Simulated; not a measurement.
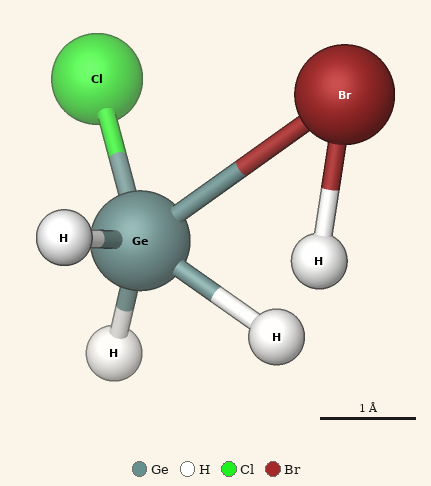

**Figure 1.** The starting structure (ball-and-stick view, seen at a tilt). Sticks mark near contacts. Bond lengths as drawn: Br–Ge 2.89 Å, Br–H 1.79 Å, Cl–Ge 2.20 Å and Ge–H 1.54 to 1.85 Å.

Molecular dynamics of GeH4BrCl (part 1 of 5)

The run: molecular dynamics of GeH4BrCl. Method and program: RKS BLYP-D4/def2-SVP.

It belongs to a series of runs on one base structure; here: dynamics from the highest image of the converged band.

**The program's output**
```
Engine: dft, aarch64-unknown-linux-gnu
Functional definition: BLYP
  parameter beta = 0.0042
  parameter a = 0.04918
  parameter b = 0.132
  parameter c = 0.2533
  parameter d = 0.349
  exchange = b88_x(beta = beta)
  correlation = lyp_c(a = a, b = b, c = c, d = d)
1123 factors; their error is unknown
mean field evaluation 1: about -139132.3197 eV, gradient 2.9e1 eV
mean field evaluation 2: about -139129.4784 eV, gradient 4.6e1 eV
mean field evaluation 4: about -139133.6956 eV, gradient 3.2e0 eV
mean field evaluation 8: about -139133.6305 eV, gradient 9.1e-2 eV
mean field -139133.63048085 eV, -5113.0666120091 hartree, gradient 6.0e-5 eV, S^2 0.000000; 0 other end points of the search recorded, 0 dependent functions left out
the calculation of the forces begins
reference -139133.63081412 eV, -5113.0666242569 hartree; 44, 44 occupied and 58, 58 virtual orbitals, 1123 factors
md step     0: t =     0.00 fs  T =   100.0 K  F+E_penalty+E_count = -139133.99021743 eV  E_kin = 0.064630 eV  conserved = -139133.92558743 eV  (24 SCF iters)
these checks for a lower state are left out or cut short: starts, cluster_reference, orbital_swaps, neighbouring_geometries, increment
1123 factors; their error is unknown
mean field evaluation 16: about -139133.7248 eV, gradient 5.0e-1 eV
mean field -139133.62862728 eV, -5113.0665438918 hartree, gradient 2.5e-5 eV, S^2 0.000000; 0 other end points of the search recorded, 0 dependent functions left out
the calculation of the forces begins
reference -139133.62896070 eV, -5113.0665561448 hartree; 44, 44 occupied and 58, 58 virtual orbitals, 1123 factors
md step     1: t =     0.50 fs  T =    98.2 K  F+E_penalty+E_count = -139133.98901490 eV  E_kin = 0.063438 eV  conserved = -139133.92557695 eV  (29 SCF iters)
[... from here on the SCF iterations and repeated set-up lines of each step are left out, up to the last step ...]
md step     2: t =     1.00 fs  T =    92.9 K  F+E_penalty+E_count = -139133.98556921 eV  E_kin = 0.060023 eV  conserved = -139133.92554602 eV  (29 SCF iters)
md step     3: t =     1.50 fs  T =    84.9 K  F+E_penalty+E_count = -139133.98037060 eV  E_kin = 0.054871 eV  conserved = -139133.92549914 eV  (29 SCF iters)
md step     4: t =     2.00 fs  T =    75.4 K  F+E_penalty+E_count = -139133.97416386 eV  E_kin = 0.048721 eV  conserved = -139133.92544277 eV  (30 SCF iters)
md step     5: t =     2.50 fs  T =    65.7 K  F+E_penalty+E_count = -139133.96784013 eV  E_kin = 0.042454 eV  conserved = -139133.92538589 eV  (30 SCF iters)
md step     6: t =     3.00 fs  T =    57.2 K  F+E_penalty+E_count = -139133.96229654 eV  E_kin = 0.036959 eV  conserved = -139133.92533750 eV  (31 SCF iters)
md step     7: t =     3.50 fs  T =    51.0 K  F+E_penalty+E_count = -139133.95829146 eV  E_kin = 0.032985 eV  conserved = -139133.92530643 eV  (23 SCF iters)
md step     8: t =     4.00 fs  T =    48.0 K  F+E_penalty+E_count = -139133.95631562 eV  E_kin = 0.031018 eV  conserved = -139133.92529733 eV  (23 SCF iters)
md step     9: t =     4.50 fs  T =    48.3 K  F+E_penalty+E_count = -139133.95651370 eV  E_kin = 0.031202 eV  conserved = -139133.92531124 eV  (22 SCF iters)
md step    10: t =     5.00 fs  T =    51.6 K  F+E_penalty+E_count = -139133.95866678 eV  E_kin = 0.033322 eV  conserved = -139133.92534520 eV  (22 SCF iters)
md step    11: t =     5.50 fs  T =    57.0 K  F+E_penalty+E_count = -139133.96224052 eV  E_kin = 0.036848 eV  conserved = -139133.92539255 eV  (30 SCF iters)
md step    12: t =     6.00 fs  T =    63.5 K  F+E_penalty+E_count = -139133.96648693 eV  E_kin = 0.041042 eV  conserved = -139133.92544491 eV  (30 SCF iters)
md step    13: t =     6.50 fs  T =    69.8 K  F+E_penalty+E_count = -139133.97057610 eV  E_kin = 0.045082 eV  conserved = -139133.92549407 eV  (30 SCF iters)
md step    14: t =     7.00 fs  T =    74.6 K  F+E_penalty+E_count = -139133.97372965 eV  E_kin = 0.048198 eV  conserved = -139133.92553187 eV  (30 SCF iters)
md step    15: t =     7.50 fs  T =    77.0 K  F+E_penalty+E_count = -139133.97533982 eV  E_kin = 0.049786 eV  conserved = -139133.92555385 eV  (30 SCF iters)
md step    16: t =     8.00 fs  T =    76.6 K  F+E_penalty+E_count = -139133.97505040 eV  E_kin = 0.049493 eV  conserved = -139133.92555720 eV  (30 SCF iters)
md step    17: t =     8.50 fs  T =    73.1 K  F+E_penalty+E_count = -139133.97280128 eV  E_kin = 0.047259 eV  conserved = -139133.92554186 eV  (27 SCF iters)
md step    18: t =     9.00 fs  T =    67.0 K  F+E_penalty+E_count = -139133.96883094 eV  E_kin = 0.043321 eV  conserved = -139133.92550984 eV  (29 SCF iters)
md step    19: t =     9.50 fs  T =    59.1 K  F+E_penalty+E_count = -139133.96364226 eV  E_kin = 0.038177 eV  conserved = -139133.92546571 eV  (29 SCF iters)
md step    20: t =    10.00 fs  T =    50.3 K  F+E_penalty+E_count = -139133.95793301 eV  E_kin = 0.032518 eV  conserved = -139133.92541521 eV  (30 SCF iters)
md step    21: t =    10.50 fs  T =    42.0 K  F+E_penalty+E_count = -139133.95250191 eV  E_kin = 0.027136 eV  conserved = -139133.92536547 eV  (30 SCF iters)
md step    22: t =    11.00 fs  T =    35.3 K  F+E_penalty+E_count = -139133.94813867 eV  E_kin = 0.022814 eV  conserved = -139133.92532462 eV  (23 SCF iters)
md step    23: t =    11.50 fs  T =    31.3 K  F+E_penalty+E_count = -139133.94550806 eV  E_kin = 0.020212 eV  conserved = -139133.92529619 eV  (23 SCF iters)
md step    24: t =    12.00 fs  T =    30.6 K  F+E_penalty+E_count = -139133.94506213 eV  E_kin = 0.019777 eV  conserved = -139133.92528537 eV  (23 SCF iters)
md step    25: t =    12.50 fs  T =    33.5 K  F+E_penalty+E_count = -139133.94697289 eV  E_kin = 0.021680 eV  conserved = -139133.92529329 eV  (23 SCF iters)
md step    26: t =    13.00 fs  T =    39.9 K  F+E_penalty+E_count = -139133.95111604 eV  E_kin = 0.025798 eV  conserved = -139133.92531801 eV  (23 SCF iters)
md step    27: t =    13.50 fs  T =    49.1 K  F+E_penalty+E_count = -139133.95709956 eV  E_kin = 0.031746 eV  conserved = -139133.92535366 eV  (30 SCF iters)
md step    28: t =    14.00 fs  T =    60.3 K  F+E_penalty+E_count = -139133.96434120 eV  E_kin = 0.038944 eV  conserved = -139133.92539710 eV  (30 SCF iters)
md step    29: t =    14.50 fs  T =    72.3 K  F+E_penalty+E_count = -139133.97215832 eV  E_kin = 0.046719 eV  conserved = -139133.92543902 eV  (30 SCF iters)
md step    30: t =    15.00 fs  T =    84.2 K  F+E_penalty+E_count = -139133.97988738 eV  E_kin = 0.054414 eV  conserved = -139133.92547311 eV  (30 SCF iters)
md step    31: t =    15.50 fs  T =    95.1 K  F+E_penalty+E_count = -139133.98698851 eV  E_kin = 0.061495 eV  conserved = -139133.92549372 eV  (30 SCF iters)
md step    32: t =    16.00 fs  T =   104.7 K  F+E_penalty+E_count = -139133.99313721 eV  E_kin = 0.067641 eV  conserved = -139133.92549670 eV  (29 SCF iters)
md step    33: t =    16.50 fs  T =   112.7 K  F+E_penalty+E_count = -139133.99829140 eV  E_kin = 0.072812 eV  conserved = -139133.92547967 eV  (29 SCF iters)
md step    34: t =    17.00 fs  T =   119.6 K  F+E_penalty+E_count = -139134.00272857 eV  E_kin = 0.077286 eV  conserved = -139133.92544271 eV  (29 SCF iters)
md step    35: t =    17.50 fs  T =   126.3 K  F+E_penalty+E_count = -139134.00704703 eV  E_kin = 0.081659 eV  conserved = -139133.92538763 eV  (29 SCF iters)
md step    36: t =    18.00 fs  T =   134.3 K  F+E_penalty+E_count = -139134.01213095 eV  E_kin = 0.086811 eV  conserved = -139133.92531999 eV  (29 SCF iters)
md step    37: t =    18.50 fs  T =   145.2 K  F+E_penalty+E_count = -139134.01907064 eV  E_kin = 0.093823 eV  conserved = -139133.92524735 eV  (27 SCF iters)
md step    38: t =    19.00 fs  T =   160.7 K  F+E_penalty+E_count = -139134.02904479 eV  E_kin = 0.103865 eV  conserved = -139133.92517955 eV  (29 SCF iters)
md step    39: t =    19.50 fs  T =   182.6 K  F+E_penalty+E_count = -139134.04316858 eV  E_kin = 0.118040 eV  conserved = -139133.92512809 eV  (29 SCF iters)
md step    40: t =    20.00 fs  T =   212.3 K  F+E_penalty+E_count = -139134.06231965 eV  E_kin = 0.137215 eV  conserved = -139133.92510474 eV  (29 SCF iters)
md step    41: t =    20.50 fs  T =   250.4 K  F+E_penalty+E_count = -139134.08696033 eV  E_kin = 0.161839 eV  conserved = -139133.92512140 eV  (29 SCF iters, 3 dispersion substeps)
md step    42: t =    21.00 fs  T =   296.7 K  F+E_penalty+E_count = -139134.11696428 eV  E_kin = 0.191774 eV  conserved = -139133.92519025 eV  (27 SCF iters, 3 dispersion substeps)
md step    43: t =    21.50 fs  T =   349.9 K  F+E_penalty+E_count = -139134.15146204 eV  E_kin = 0.226141 eV  conserved = -139133.92532074 eV  (28 SCF iters, 3 dispersion substeps)
md step    44: t =    22.00 fs  T =   407.2 K  F+E_penalty+E_count = -139134.18871312 eV  E_kin = 0.263193 eV  conserved = -139133.92552044 eV  (28 SCF iters, 3 dispersion substeps)
md step    45: t =    22.50 fs  T =   464.5 K  F+E_penalty+E_count = -139134.22602429 eV  E_kin = 0.300233 eV  conserved = -139133.92579119 eV  (28 SCF iters, 3 dispersion substeps)
md step    46: t =    23.00 fs  T =   516.3 K  F+E_penalty+E_count = -139134.25977472 eV  E_kin = 0.333655 eV  conserved = -139133.92611982 eV  (28 SCF iters, 3 dispersion substeps)
md step    47: t =    23.50 fs  T =   555.8 K  F+E_penalty+E_count = -139134.28567036 eV  E_kin = 0.359205 eV  conserved = -139133.92646545 eV  (27 SCF iters, 3 dispersion substeps)
md step    48: t =    24.00 fs  T =   576.6 K  F+E_penalty+E_count = -139134.29940598 eV  E_kin = 0.372659 eV  conserved = -139133.92674723 eV  (27 SCF iters, 3 dispersion substeps)
md step    49: t =    24.50 fs  T =   574.1 K  F+E_penalty+E_count = -139134.29789666 eV  E_kin = 0.371049 eV  conserved = -139133.92684785 eV  (27 SCF iters, 3 dispersion substeps)
md step    50: t =    25.00 fs  T =   548.3 K  F+E_penalty+E_count = -139134.28099876 eV  E_kin = 0.354352 eV  conserved = -139133.92664652 eV  (26 SCF iters, 3 dispersion substeps)
md step    51: t =    25.50 fs  T =   506.0 K  F+E_penalty+E_count = -139134.25315430 eV  E_kin = 0.327055 eV  conserved = -139133.92609955 eV  (24 SCF iters, 3 dispersion substeps)
md step    52: t =    26.00 fs  T =   461.8 K  F+E_penalty+E_count = -139134.22380770 eV  E_kin = 0.298481 eV  conserved = -139133.92532660 eV  (24 SCF iters, 3 dispersion substeps)
md step    53: t =    26.50 fs  T =   434.5 K  F+E_penalty+E_count = -139134.20541160 eV  E_kin = 0.280791 eV  conserved = -139133.92462108 eV  (23 SCF iters, 3 dispersion substeps)
md step    54: t =    27.00 fs  T =   440.5 K  F+E_penalty+E_count = -139134.20900080 eV  E_kin = 0.284690 eV  conserved = -139133.92431070 eV  (24 SCF iters, 3 dispersion substeps)
md step    55: t =    27.50 fs  T =   487.1 K  F+E_penalty+E_count = -139134.23936872 eV  E_kin = 0.314819 eV  conserved = -139133.92454949 eV  (24 SCF iters, 3 dispersion substeps)
md step    56: t =    28.00 fs  T =   568.9 K  F+E_penalty+E_count = -139134.29286131 eV  E_kin = 0.367653 eV  conserved = -139133.92520832 eV  (24 SCF iters, 3 dispersion substeps)
md step    57: t =    28.50 fs  T =   670.4 K  F+E_penalty+E_count = -139134.35928006 eV  E_kin = 0.433300 eV  conserved = -139133.92597997 eV  (24 SCF iters, 3 dispersion substeps)
md step    58: t =    29.00 fs  T =   773.4 K  F+E_penalty+E_count = -139134.42642551 eV  E_kin = 0.499840 eV  conserved = -139133.92658515 eV  (26 SCF iters, 3 dispersion substeps)
md step    59: t =    29.50 fs  T =   862.5 K  F+E_penalty+E_count = -139134.48435485 eV  E_kin = 0.557456 eV  conserved = -139133.92689896 eV  (26 SCF iters, 3 dispersion substeps)
md step    60: t =    30.00 fs  T =   929.2 K  F+E_penalty+E_count = -139134.52745298 eV  E_kin = 0.600511 eV  conserved = -139133.92694158 eV  (26 SCF iters, 3 dispersion substeps)
md step    61: t =    30.50 fs  T =   970.9 K  F+E_penalty+E_count = -139134.55432516 eV  E_kin = 0.627523 eV  conserved = -139133.92680207 eV  (27 SCF iters, 3 dispersion substeps)
md step    62: t =    31.00 fs  T =   990.2 K  F+E_penalty+E_count = -139134.56656382 eV  E_kin = 0.639992 eV  conserved = -139133.92657149 eV  (27 SCF iters, 3 dispersion substeps)
md step    63: t =    31.50 fs  T =   991.9 K  F+E_penalty+E_count = -139134.56738832 eV  E_kin = 0.641076 eV  conserved = -139133.92631237 eV  (27 SCF iters, 3 dispersion substeps)
md step    64: t =    32.00 fs  T =   981.9 K  F+E_penalty+E_count = -139134.56064826 eV  E_kin = 0.634591 eV  conserved = -139133.92605708 eV  (26 SCF iters, 3 dispersion substeps)
md step    65: t =    32.50 fs  T =   966.2 K  F+E_penalty+E_count = -139134.55025471 eV  E_kin = 0.624432 eV  conserved = -139133.92582276 eV  (27 SCF iters, 3 dispersion substeps)
md step    66: t =    33.00 fs  T =   950.5 K  F+E_penalty+E_count = -139134.53989213 eV  E_kin = 0.614279 eV  conserved = -139133.92561314 eV  (28 SCF iters, 3 dispersion substeps)
md step    67: t =    33.50 fs  T =   939.9 K  F+E_penalty+E_count = -139134.53289152 eV  E_kin = 0.607459 eV  conserved = -139133.92543251 eV  (27 SCF iters, 3 dispersion substeps)
md step    68: t =    34.00 fs  T =   938.9 K  F+E_penalty+E_count = -139134.53212885 eV  E_kin = 0.606839 eV  conserved = -139133.92528986 eV  (27 SCF iters, 3 dispersion substeps)
md step    69: t =    34.50 fs  T =   951.1 K  F+E_penalty+E_count = -139134.53988105 eV  E_kin = 0.614684 eV  conserved = -139133.92519673 eV  (27 SCF iters, 3 dispersion substeps)
md step    70: t =    35.00 fs  T =   978.6 K  F+E_penalty+E_count = -139134.55761872 eV  E_kin = 0.632447 eV  conserved = -139133.92517200 eV  (26 SCF iters, 3 dispersion substeps)
md step    71: t =    35.50 fs  T =  1021.9 K  F+E_penalty+E_count = -139134.58572153 eV  E_kin = 0.660483 eV  conserved = -139133.92523813 eV  (23 SCF iters, 3 dispersion substeps)
md step    72: t =    36.00 fs  T =  1079.6 K  F+E_penalty+E_count = -139134.62316064 eV  E_kin = 0.697747 eV  conserved = -139133.92541413 eV  (24 SCF iters, 3 dispersion substeps)
md step    73: t =    36.50 fs  T =  1147.3 K  F+E_penalty+E_count = -139134.66723908 eV  E_kin = 0.741532 eV  conserved = -139133.92570701 eV  (24 SCF iters, 3 dispersion substeps)
md step    74: t =    37.00 fs  T =  1218.4 K  F+E_penalty+E_count = -139134.71354048 eV  E_kin = 0.787445 eV  conserved = -139133.92609527 eV  (24 SCF iters, 3 dispersion substeps)
md step    75: t =    37.50 fs  T =  1283.9 K  F+E_penalty+E_count = -139134.75631865 eV  E_kin = 0.829806 eV  conserved = -139133.92651233 eV  (25 SCF iters, 3 dispersion substeps)
md step    76: t =    38.00 fs  T =  1334.9 K  F+E_penalty+E_count = -139134.78955788 eV  E_kin = 0.862717 eV  conserved = -139133.92684077 eV  (24 SCF iters, 3 dispersion substeps)
md step    77: t =    38.50 fs  T =  1364.4 K  F+E_penalty+E_count = -139134.80876766 eV  E_kin = 0.881837 eV  conserved = -139133.92693063 eV  (24 SCF iters, 3 dispersion substeps)
md step    78: t =    39.00 fs  T =  1371.7 K  F+E_penalty+E_count = -139134.81318280 eV  E_kin = 0.886520 eV  conserved = -139133.92666283 eV  (24 SCF iters, 3 dispersion substeps)
md step    79: t =    39.50 fs  T =  1363.7 K  F+E_penalty+E_count = -139134.80740564 eV  E_kin = 0.881357 eV  conserved = -139133.92604887 eV  (25 SCF iters, 3 dispersion substeps)
md step    80: t =    40.00 fs  T =  1355.0 K  F+E_penalty+E_count = -139134.80102974 eV  E_kin = 0.875718 eV  conserved = -139133.92531156 eV  (25 SCF iters, 3 dispersion substeps)
md step    81: t =    40.50 fs  T =  1362.2 K  F+E_penalty+E_count = -139134.80520708 eV  E_kin = 0.880378 eV  conserved = -139133.92482876 eV  (24 SCF iters, 3 dispersion substeps)
md step    82: t =    41.00 fs  T =  1396.0 K  F+E_penalty+E_count = -139134.82711378 eV  E_kin = 0.902205 eV  conserved = -139133.92490906 eV  (24 SCF iters, 3 dispersion substeps)
md step    83: t =    41.50 fs  T =  1454.5 K  F+E_penalty+E_count = -139134.86556790 eV  E_kin = 0.940017 eV  conserved = -139133.92555097 eV  (23 SCF iters, 3 dispersion substeps)
md step    84: t =    42.00 fs  T =  1523.5 K  F+E_penalty+E_count = -139134.91105766 eV  E_kin = 0.984619 eV  conserved = -139133.92643908 eV  (23 SCF iters, 3 dispersion substeps)
md step    85: t =    42.50 fs  T =  1583.1 K  F+E_penalty+E_count = -139134.95030183 eV  E_kin = 1.023138 eV  conserved = -139133.92716430 eV  (23 SCF iters, 3 dispersion substeps)
md step    86: t =    43.00 fs  T =  1616.6 K  F+E_penalty+E_count = -139134.97225463 eV  E_kin = 1.044790 eV  conserved = -139133.92746505 eV  (23 SCF iters, 3 dispersion substeps)
md step    87: t =    43.50 fs  T =  1616.6 K  F+E_penalty+E_count = -139134.97209154 eV  E_kin = 1.044782 eV  conserved = -139133.92730971 eV  (24 SCF iters, 3 dispersion substeps)
md step    88: t =    44.00 fs  T =  1586.0 K  F+E_penalty+E_count = -139134.95185420 eV  E_kin = 1.025018 eV  conserved = -139133.92683603 eV  (23 SCF iters, 3 dispersion substeps)
md step    89: t =    44.50 fs  T =  1535.3 K  F+E_penalty+E_count = -139134.91852921 eV  E_kin = 0.992289 eV  conserved = -139133.92623978 eV  (23 SCF iters, 3 dispersion substeps)
md step    90: t =    45.00 fs  T =  1478.3 K  F+E_penalty+E_count = -139134.88111326 eV  E_kin = 0.955414 eV  conserved = -139133.92569913 eV  (23 SCF iters, 3 dispersion substeps)
md step    91: t =    45.50 fs  T =  1427.5 K  F+E_penalty+E_count = -139134.84790916 eV  E_kin = 0.922584 eV  conserved = -139133.92532559 eV  (23 SCF iters, 3 dispersion substeps)
md step    92: t =    46.00 fs  T =  1392.0 K  F+E_penalty+E_count = -139134.82477938 eV  E_kin = 0.899628 eV  conserved = -139133.92515178 eV  (24 SCF iters, 3 dispersion substeps)
md step    93: t =    46.50 fs  T =  1376.2 K  F+E_penalty+E_count = -139134.81456151 eV  E_kin = 0.889413 eV  conserved = -139133.92514832 eV  (24 SCF iters, 3 dispersion substeps)
md step    94: t =    47.00 fs  T =  1380.4 K  F+E_penalty+E_count = -139134.81743808 eV  E_kin = 0.892185 eV  conserved = -139133.92525354 eV  (24 SCF iters, 3 dispersion substeps)
md step    95: t =    47.50 fs  T =  1402.5 K  F+E_penalty+E_count = -139134.83182477 eV  E_kin = 0.906421 eV  conserved = -139133.92540345 eV  (24 SCF iters, 3 dispersion substeps)
md step    96: t =    48.00 fs  T =  1438.6 K  F+E_penalty+E_count = -139134.85531809 eV  E_kin = 0.929760 eV  conserved = -139133.92555759 eV  (24 SCF iters, 3 dispersion substeps)
md step    97: t =    48.50 fs  T =  1484.8 K  F+E_penalty+E_count = -139134.88535075 eV  E_kin = 0.959650 eV  conserved = -139133.92570058 eV  (24 SCF iters, 3 dispersion substeps)
md step    98: t =    49.00 fs  T =  1537.4 K  F+E_penalty+E_count = -139134.91944467 eV  E_kin = 0.993602 eV  conserved = -139133.92584227 eV  (24 SCF iters, 3 dispersion substeps)
md step    99: t =    49.50 fs  T =  1592.3 K  F+E_penalty+E_count = -139134.95510301 eV  E_kin = 1.029097 eV  conserved = -139133.92600582 eV  (24 SCF iters, 3 dispersion substeps)
md step   100: t =    50.00 fs  T =  1645.2 K  F+E_penalty+E_count = -139134.98951553 eV  E_kin = 1.063305 eV  conserved = -139133.92621080 eV  (24 SCF iters, 3 dispersion substeps)
md step   101: t =    50.50 fs  T =  1690.9 K  F+E_penalty+E_count = -139135.01930324 eV  E_kin = 1.092843 eV  conserved = -139133.92646042 eV  (24 SCF iters, 3 dispersion substeps)
md step   102: t =    51.00 fs  T =  1723.4 K  F+E_penalty+E_count = -139135.04052786 eV  E_kin = 1.113802 eV  conserved = -139133.92672588 eV  (24 SCF iters, 3 dispersion substeps)
md step   103: t =    51.50 fs  T =  1736.4 K  F+E_penalty+E_count = -139135.04919306 eV  E_kin = 1.122261 eV  conserved = -139133.92693173 eV  (24 SCF iters, 3 dispersion substeps)
md step   104: t =    52.00 fs  T =  1725.9 K  F+E_penalty+E_count = -139135.04240126 eV  E_kin = 1.115439 eV  conserved = -139133.92696253 eV  (24 SCF iters, 3 dispersion substeps)
md step   105: t =    52.50 fs  T =  1691.8 K  F+E_penalty+E_count = -139135.02007558 eV  E_kin = 1.093380 eV  conserved = -139133.92669542 eV  (23 SCF iters, 3 dispersion substeps)
md step   106: t =    53.00 fs  T =  1641.1 K  F+E_penalty+E_count = -139134.98669209 eV  E_kin = 1.060611 eV  conserved = -139133.92608146 eV  (23 SCF iters, 3 dispersion substeps)
md step   107: t =    53.50 fs  T =  1588.4 K  F+E_penalty+E_count = -139134.95183353 eV  E_kin = 1.026595 eV  conserved = -139133.92523877 eV  (23 SCF iters, 3 dispersion substeps)
md step   108: t =    54.00 fs  T =  1553.1 K  F+E_penalty+E_count = -139134.92824940 eV  E_kin = 1.003769 eV  conserved = -139133.92448054 eV  (24 SCF iters, 3 dispersion substeps)
md step   109: t =    54.50 fs  T =  1551.9 K  F+E_penalty+E_count = -139134.92718493 eV  E_kin = 1.003005 eV  conserved = -139133.92418008 eV  (23 SCF iters, 3 dispersion substeps)
md step   110: t =    55.00 fs  T =  1591.3 K  F+E_penalty+E_count = -139134.95298274 eV  E_kin = 1.028456 eV  conserved = -139133.92452703 eV  (23 SCF iters, 3 dispersion substeps)
md step   111: t =    55.50 fs  T =  1663.3 K  F+E_penalty+E_count = -139135.00037839 eV  E_kin = 1.074995 eV  conserved = -139133.92538379 eV  (24 SCF iters, 3 dispersion substeps)
md step   112: t =    56.00 fs  T =  1748.6 K  F+E_penalty+E_count = -139135.05649131 eV  E_kin = 1.130109 eV  conserved = -139133.92638225 eV  (24 SCF iters, 3 dispersion substeps)
md step   113: t =    56.50 fs  T =  1824.2 K  F+E_penalty+E_count = -139135.10616377 eV  E_kin = 1.179000 eV  conserved = -139133.92716389 eV  (25 SCF iters, 3 dispersion substeps)
```

Time and hardware: the BLYP-D4/def2-SVP dynamics run behind this (7 atoms in its input) took 5 min of wall time on 2 threads of Arm Neoverse V1, with a peak memory of 0.14 GiB. The command was `dft run input.yaml --threads 2 --pin off --max-ram 3072MiB --backend cpu --events-out ev --progress --plain --runs-dir out`. The host was shared with other jobs. The program was a development build.
